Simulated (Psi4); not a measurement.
# Single-point calculation, with input and output: BNH₆

BNH₆, SMILES [BH3-][NH3+], computed with CCSD/6-31G*, RHF (Psi4 1.11).

The geometry comes from this level: PBE0-D4/def2-TZVP.

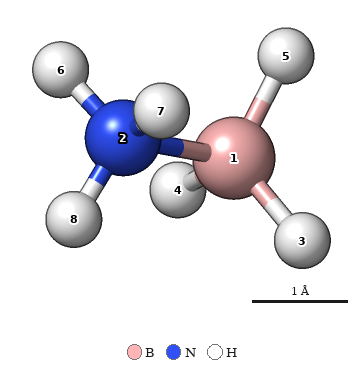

Figure 1. The structure (ball-and-stick view, seen at a tilt; atoms are numbered from 1 in the order of the input).

Input file (calc.inp):
```
memory 1600 mb

molecule geom {
  0 1
  B     -0.36150461     0.47394331    -1.46529364
  N      0.39022844    -0.48206913     1.38271261
  H     -0.14777658    -1.37647651    -2.79868439
  H     -2.51824903     1.22775506    -1.29861979
  H      1.14215047     2.12896545    -1.96229161
  H      0.26607344     0.95809115     2.64315993
  H      2.18565724    -1.15518958     1.42731014
  H     -0.78234662    -1.88311208     1.96626003
  units bohr
  symmetry c1
}

set globals {
  basis           6-31G*
  reference       rhf
  puream          true
  scf_type        pk
  num_frozen_docc 2
  d_convergence   0.01
  e_convergence   0.01
}

e, wfn = energy("ccsd", return_wfn=True)
```

Launched with:
```bash
psi4 -i calc.inp -o calc.out -n 1
```

Log:
```
Psi4 1.11 release

   => Loading Basis Set <=

    Name: 6-31G*
    Role: ORBITAL
    Keyword: BASIS

         ---------------------------------------------------------
                                   SCF
                              RHF Reference
                        1 Threads,   1525 MiB Core
         ---------------------------------------------------------

  ==> Geometry <==

    Molecular point group: c1
    Full point group: C1

    Geometry (in Bohr), charge = 0, multiplicity = 1:

       Center              X                  Y                   Z               Mass
    ------------   -----------------  -----------------  -----------------  -----------------
         B           -0.414021217365     0.526533364388    -1.568557854352    11.009305360000
         N            0.337711832635    -0.429479075612     1.279448395648    14.003074004430
         H           -0.200293187365    -1.323886455612    -2.901948604352     1.007825032230
         H           -2.570765637365     1.280345114388    -1.401884004352     1.007825032230
         H            1.089633862635     2.181555504388    -2.065555824352     1.007825032230
         H            0.213556832635     1.010681204388     2.539895715648     1.007825032230
         H            2.133140632635    -1.102599525612     1.324045925648     1.007825032230
         H           -0.834863227365    -1.830522025612     1.862995815648     1.007825032230

  Running in c1 symmetry.

  Rotational constants: A =      2.46006  B =      0.59897  C =      0.59896 [cm^-1]
  Rotational constants: A =  73750.85617  B =  17956.54549  C =  17956.43346 [MHz]
  Nuclear repulsion =   40.754562780604559

  Charge       = 0
  Multiplicity = 1
  Electrons    = 18
  Nalpha       = 9
  Nbeta        = 9

  ==> Algorithm <==

  SCF Algorithm Type is PK.
  DIIS enabled.
  MOM disabled.
  Fractional occupation disabled.
  Guess Type is SAD.
  Energy threshold   = 1.00e-02
  Density threshold  = 1.00e-02
  Integral threshold = 1.00e-12

  ==> Primary Basis <==

  Basis Set: 6-31G*
    Blend: 6-31G*
    Number of shells: 24
    Number of basis functions: 40
    Number of Cartesian functions: 42
    Spherical Harmonics?: true
    Max angular momentum: 2

  ==> Integral Setup <==

  Using in-core PK algorithm.
   Calculation information:
      Number of atoms:                   8
      Number of AO shells:              24
      Number of primitives:             54
      Number of atomic orbitals:        42
      Number of basis functions:        40

      Integral cutoff                 1.00e-12
      Number of threads:                 1

  Performing in-core PK
  Using 673220 doubles for integral storage.
  We computed 45143 shell quartets total.
  Whereas there are 45150 unique shell quartets.

  ==> DiskJK: Disk-Based J/K Matrices <==

    J tasked:                  Yes
    K tasked:                  Yes
    wK tasked:                  No
    Memory [MiB]:             1144
    Schwarz Cutoff:          1E-12

  Minimum eigenvalue in the overlap matrix is 9.6367301521E-03.
  Reciprocal condition number of the overlap matrix is 1.9822899594E-03.
    Using symmetric orthogonalization.

  ==> Pre-Iterations <==

  SCF Guess: Superposition of Atomic Densities via on-the-fly atomic UHF (no occupation information).

   -------------------------
    Irrep   Nso     Nmo
   -------------------------
     A         40      40
   -------------------------
    Total      40      40
   -------------------------

  ==> Iterations <==

                        Total Energy        Delta E     RMS |[F,P]|

   @RHF iter SAD:   -81.96170499264480   -8.19617e+01   0.00000e+00
   @RHF iter   1:   -82.54181253514648   -5.80108e-01   7.80128e-03 DIIS/ADIIS
   @RHF iter   2:   -82.60266956530948   -6.08570e-02   2.70903e-03 DIIS/ADIIS
   @RHF iter   3:   -82.60876241492613   -6.09285e-03   7.67287e-04 DIIS/ADIIS
  Energy and wave function converged.

  ==> Post-Iterations <==

    Orbital Energies [Eh]
    ---------------------

    Doubly Occupied:

       1A    -15.631637     2A     -7.522261     3A     -1.246917
       4A     -0.726567     5A     -0.726530     6A     -0.708358
       7A     -0.507285     8A     -0.407479     9A     -0.407459

    Virtual:

      10A      0.171190    11A      0.256107    12A      0.256121
      13A      0.343987    14A      0.361944    15A      0.361959
      16A      0.409380    17A      0.652912    18A      0.652927
      19A      0.701956    20A      0.877711    21A      0.877742
      22A      0.892102    23A      1.051756    24A      1.136676
      25A      1.136714    26A      1.188625    27A      1.221621
      28A      1.221660    29A      1.277689    30A      1.560288
      31A      1.560302    32A      1.781456    33A      1.999717
      34A      2.064066    35A      2.064104    36A      2.219916
      37A      2.219927    38A      2.676924    39A      2.676971
      40A      2.738875

    Final Occupation by Irrep:
              A
    DOCC [     9 ]
    NA   [     9 ]
    NB   [     9 ]

  @RHF Final Energy:   -82.60876241492613

   => Energetics <=

    Nuclear Repulsion Energy =             40.7545627806045587
    One-Electron Energy =                -191.0450131784415646
    Two-Electron Energy =                  67.6816879829108586
    Total Energy =                        -82.6087624149261330

Computation Completed

Properties will be evaluated at   0.000000,   0.000000,   0.000000 [a0]

Properties computed using the SCF density matrix

 Multipole Moments:

 ------------------------------------------------------------------------------------
     Multipole            Electronic (a.u.)      Nuclear  (a.u.)        Total (a.u.)
 ------------------------------------------------------------------------------------

 L = 1.  Multiply by 2.5417464519 to convert [e a0] to [Debye]
 Dipole X            :          0.4271238            0.1242860            0.5514098
 Dipole Y            :         -0.5429908           -0.1581129           -0.7011037
 Dipole Z            :          1.6177797            0.4708985            2.0886782
 Magnitude           :                                                    2.2711618

 ------------------------------------------------------------------------------------

	total time  =          0 seconds =       0.00 minutes
 MINTS: Wrapper to libmints.

   Calculation information:
      Number of threads:                 1
      Number of atoms:                   8
      Number of AO shells:              24
      Number of SO shells:              24
      Number of primitives:             54
      Number of atomic orbitals:        42
      Number of basis functions:        40

      Number of irreps:                  1
      Integral cutoff                 1.00e-12
      Number of functions per irrep: [  40 ]

 OEINTS: Overlap, kinetic, potential, dipole, and quadrupole integrals
         stored in file 35.

      Computing two-electron integrals...done
      Computed 327031 non-zero two-electron integrals.
        Stored in file 33.

	Wfn Parameters:
	--------------------
	Wavefunction         = CCSD
	Number of irreps     = 1
	Number of MOs        = 40
	Number of active MOs = 38
	AO-Basis             = NONE
	Semicanonical        = false
	Reference            = RHF
	Print Level          = 1

	IRREP	# MOs	# FZDC	# DOCC	# SOCC	# VIRT	# FZVR
	-----	-----	------	------	------	------	------
	 A	   40	    2	    7	    0	    31	    0
	Transforming integrals...
	IWL integrals will be deleted.
	(OO|OO)...
	Presorting SO-basis two-electron integrals.
	Sorting File: SO Ints (nn|nn) nbuckets = 1
	Constructing frozen core operators
	Starting first half-transformation.
	Sorting half-transformed integrals.
	First half integral transformation complete.
	Starting second half-transformation.
	Two-electron integral transformation complete.
	(OO|OV)...
	Starting second half-transformation.
	Two-electron integral transformation complete.
	(OO|VV)...
	Starting second half-transformation.
	Two-electron integral transformation complete.
	(OV|OO)...
	Starting first half-transformation.
	Sorting half-transformed integrals.
	First half integral transformation complete.
	Starting second half-transformation.
	Two-electron integral transformation complete.
	(OV|OV)...
	Starting second half-transformation.
	Two-electron integral transformation complete.
	(OV|VV)...
	Starting second half-transformation.
	Two-electron integral transformation complete.
	(VV|OO)...
	Starting first half-transformation.
	Sorting half-transformed integrals.
	First half integral transformation complete.
	Starting second half-transformation.
	Two-electron integral transformation complete.
	(VV|OV)...
	Starting second half-transformation.
	Two-electron integral transformation complete.
	(VV|VV)...
	Starting second half-transformation.
	Two-electron integral transformation complete.
	Frozen core energy     =    -81.74406737562049

	Size of irrep 0 of <ab|cd> integrals:      0.924 (MW) /      7.388 (MB)
	Total:                                     0.924 (MW) /      7.388 (MB)

	Size of irrep 0 of <ia|bc> integrals:      0.209 (MW) /      1.668 (MB)
	Total:                                     0.209 (MW) /      1.668 (MB)

	Size of irrep 0 of tijab amplitudes:       0.047 (MW) /      0.377 (MB)
	Total:                                     0.047 (MW) /      0.377 (MB)

	Nuclear Rep. energy          =     40.75456278060456
	SCF energy                   =    -82.60876241492613
	One-electron energy          =    -73.75410886788748
	Two-electron energy          =     32.13411872007872
	Reference energy             =    -82.60949474282469

	total time  =          1 seconds =       0.02 minutes
            **************************
            *                        *
            *        CCENERGY        *
            *                        *
            **************************

    Nuclear Rep. energy (wfn)     =   40.754562780604559
    SCF energy          (wfn)     =  -82.608762414926133
    Reference energy    (file100) =  -82.609494742824694

    Input parameters:
    -----------------
    Wave function   =     CCSD
    Reference wfn   =     RHF
    Brueckner       =     No
    Memory (Mbytes) =     1600.0
    Maxiter         =     50
    R_Convergence   =     1.0e-07
    E_Convergence   =     1.0e-02
    Restart         =     Yes
    DIIS            =     Yes
    AO Basis        =     NONE
    ABCD            =     NEW
    Cache Level     =     2
    Cache Type      =     LOW
    Print Level     =     1
    Num. of threads =     1
    # Amps to Print =     10
    Print MP2 Amps? =     No
    Analyze T2 Amps =     No
    Print Pair Ener =     No
    Local CC        =     No
    SCS-MP2         =     False
    SCSN-MP2        =     False
    SCS-CCSD        =     False

MP2 correlation energy -0.2603155918986662
                Solving CC Amplitude Equations
                ------------------------------
  Iter             Energy              RMS        T1Diag      D1Diag    New D1Diag    D2Diag
  ----     ---------------------    ---------   ----------  ----------  ----------   --------
     0        -0.260315591898666    0.000e+00    0.000000    0.000000    0.000000    0.112810
     1        -0.281916738836364    5.070e-02    0.006302    0.011488    0.011488    0.121174
     2        -0.291516229026424    1.697e-02    0.008106    0.015248    0.015248    0.127024
     3        -0.292121440079473    3.673e-03    0.008678    0.016415    0.016415    0.127762
     4        -0.292179651348761    9.825e-04    0.008773    0.016666    0.016666    0.127998
     5        -0.292187251927158    2.210e-04    0.008794    0.016717    0.016717    0.128020
     6        -0.292187016294285    6.432e-05    0.008799    0.016735    0.016735    0.128023
     7        -0.292187255700834    1.361e-05    0.008800    0.016738    0.016738    0.128024
     8        -0.292187414641716    3.760e-06    0.008800    0.016739    0.016739    0.128024
     9        -0.292187364891308    1.035e-06    0.008800    0.016739    0.016739    0.128024
    10        -0.292187360688362    3.033e-07    0.008800    0.016739    0.016739    0.128024
    11        -0.292187365177682    6.318e-08    0.008800    0.016739    0.016739    0.128024

    Iterations converged.

    Largest TIA Amplitudes:
              6   4         0.0135556083
              5   5         0.0135535063
              4   3        -0.0130865918
              2  14         0.0074090269
              1  15         0.0074081335
              6  17         0.0055757700
              5  18         0.0055757509
              6   8         0.0054445933
              5   7        -0.0054427280
              3   6         0.0051347792

    Largest TIjAb Amplitudes:
      6   6   4   4        -0.0383389225
      5   5   5   5        -0.0383321280
      2   2   1   1        -0.0357273664
      1   1   2   2        -0.0357194882
      4   4   3   3        -0.0321403297
      2   2  14  14        -0.0309127550
      1   1  15  15        -0.0309101848
      5   5   7   7        -0.0296566426
      6   6   8   8        -0.0296555098
      2   2   1  14        -0.0267636254

    SCF energy       (wfn)                    =  -82.608762414926133
    Reference energy (file100)                =  -82.609494742824694

    Opposite-spin MP2 correlation energy      =   -0.204065811660247
    Same-spin MP2 correlation energy          =   -0.056249780238419
    Singles MP2 correlation energy            =   -0.000000000000000
    MP2 correlation energy                    =   -0.260315591898666
      * MP2 total energy                      =  -82.869810334723354

    Opposite-spin CCSD correlation energy     =   -0.239368151960346
    Same-spin CCSD correlation energy         =   -0.052819213217336
    Singles CCSD correlation energy           =    0.000000000000000
    CCSD correlation energy                   =   -0.292187365177682
      * CCSD total energy                     =  -82.901682108002376

    Psi4 run time: 0:00:02.70
```

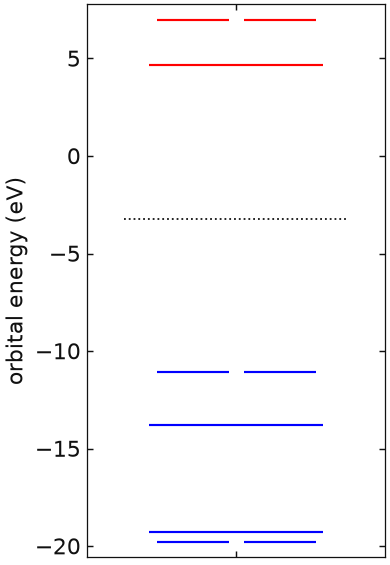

Figure 2. Orbital energies near the frontier (SCF reference); the dotted line parts filled from empty levels, and levels within 0.02 eV of each other stand side by side. Highest filled −11.09 eV, lowest empty 4.66 eV, 15.75 eV apart.

Key numbers:

```csv
quantity,value
outcome,converged
total energy,−82.901682 hartree
SCF energy,−82.608762 hartree
MP2 energy,−82.869810 hartree
CCSD energy,−82.901682 hartree
correlation energy,−0.292187 hartree
basis functions,40
T1 diagnostic,0.009
HOMO of the SCF reference,−11.09 eV
LUMO of the SCF reference,4.66 eV
hardware,"1 thread of Intel Xeon (Granite Rapids), 12 GiB of memory available, shared host"
wall time,3.6 s
peak memory,0.2 GiB
```

Notes:

These settings are looser than, or depart from, a standard set-up, so the numbers are not reference values for this system.
